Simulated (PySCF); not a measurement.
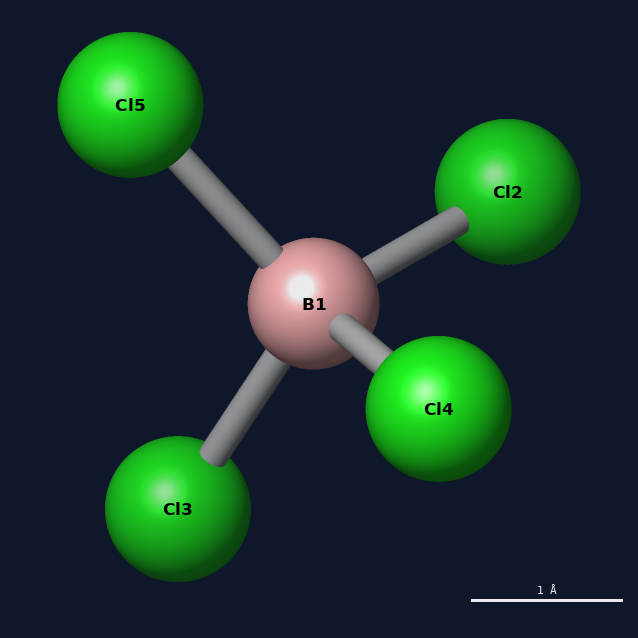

The species has charge −1 and is a spin singlet. The geometry was computed by an optimisation with PBE0/def2-SVPD.

Estimate the angles Cl2–B1–Cl3.

```tsv
angle	degrees
Cl2–B1–Cl3	109.5
```

The calculation behind this (5 atoms in its input) took 20 s on 4 threads (processor not recorded).
